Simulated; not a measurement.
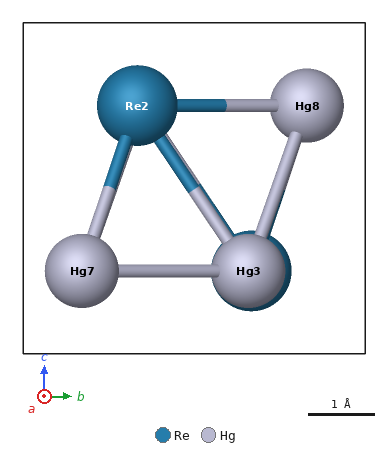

A crystal of ReHg$_{3}$ (built on the Ni3Sn (D0_19)_194 type), before the relaxation. A ball-and-stick model of the cell of the calculation, seen along the a axis.

These are results of DFT PBE, scalar-relativistic, plane waves, PAW; settings changed, not measurements.

The input:
```yaml
crystal:
  lattice:
    - [5.9951255164, 0.0, 0.0]
    - [-2.9975627582, 5.1919309961, 0.0]
    - [0.0, 0.0, 5.0244510004]
  atoms:
    - { symbol: Re, position: [0.3333333333, 0.6666666667, 0.25] }
    - { symbol: Re, position: [0.6666666667, 0.3333333333, 0.75] }
    - { symbol: Hg, position: [0.8290730567, 0.6581461135, 0.25] }
    - { symbol: Hg, position: [0.1709269433, 0.8290730567, 0.75] }
    - { symbol: Hg, position: [0.3418538865, 0.1709269433, 0.25] }
    - { symbol: Hg, position: [0.1709269433, 0.3418538865, 0.75] }
    - { symbol: Hg, position: [0.8290730567, 0.1709269433, 0.25] }
    - { symbol: Hg, position: [0.6581461135, 0.8290730567, 0.75] }
kpoints:
  mp_grid: { grid: [6, 6, 8] }
hamiltonian:
  xc: pbe
scf:
  occupations: { method: gaussian, width: 0.1 }
output:
  forces: true
  eigenvalues: true
  stress: true
relax:
  adjacent_minimum: "off"
  f_tol: 0.01
  max_steps: 80
  cell: { stress_tol: 0.05 }
accuracy: high
```

Run as
```bash
dft run input.yaml --threads 1 --pin off --max-ram 2560MiB --backend cpu --events-out ev --progress --plain --runs-dir out
```

> Predict the outcome.

No atom moves by more than 0.005 Å relative to the cell. The drawn cell changes as follows: a = b 5.995 → 6.020 Å (+0.4 %), c 5.024 → 4.991 Å (−0.7 %); the volume changes by +0.2 %. Among the contacts that change: Hg3–Hg5 3.074 → 3.093 Å, Re1–Hg3 2.998 → 3.010 Å, Re1–Hg4 3.026 → 3.014 Å, Hg3–Hg4 3.076 → 3.069 Å. The space group stays P6_3/mmc (No. 194). Over 4 accepted moves (5 points after the start) the energy falls by 0.2 meV per atom. Largest force component: 0.019 eV/Å at the start, 0.0019 eV/Å at the end. Pressure: 0.24 GPa at the start and 0.01 GPa at the end. The SCF was repeated once at an unchanged geometry on a basis and grid sized afresh for the cell, which shifted the energy by less than 0.05 meV per atom at most. The run took 2.1 min on 1 thread of Arm Neoverse V2 (shared host), peak memory 0.66 GiB.

History of the run:

```csv
step,"E − E(0), meV/atom","largest force component, eV/Å","pressure, GPa","volume, Å³/atom",note
0,0.00,0.0186,0.24,19.549,
1,0.00,0.0202,-0.43,19.667,
2,-0.15,0.0097,-0.07,19.601,
3,-0.19,0.0230,-0.10,19.595,
4,-0.21,0.0019,0.01,19.578,
5,-0.23,0.0019,0.01,19.578,"same geometry, new basis"
```

Final geometry:

```
Re Hg
1.0
     6.01978    0.00000    0.00000
    -3.00989    5.21328    0.00000
     0.00000    0.00000    4.99089
Re Hg
2 6
Cartesian
  0.0000 3.4755 1.2477
  3.0099 1.7378 3.7432
  3.0099 3.4273 1.2477
  -1.4632 4.3203 3.7432
  1.5467 0.8930 1.2477
  0.0000 1.7859 3.7432
  4.4731 0.8930 1.2477
  1.4632 4.3203 3.7432
```
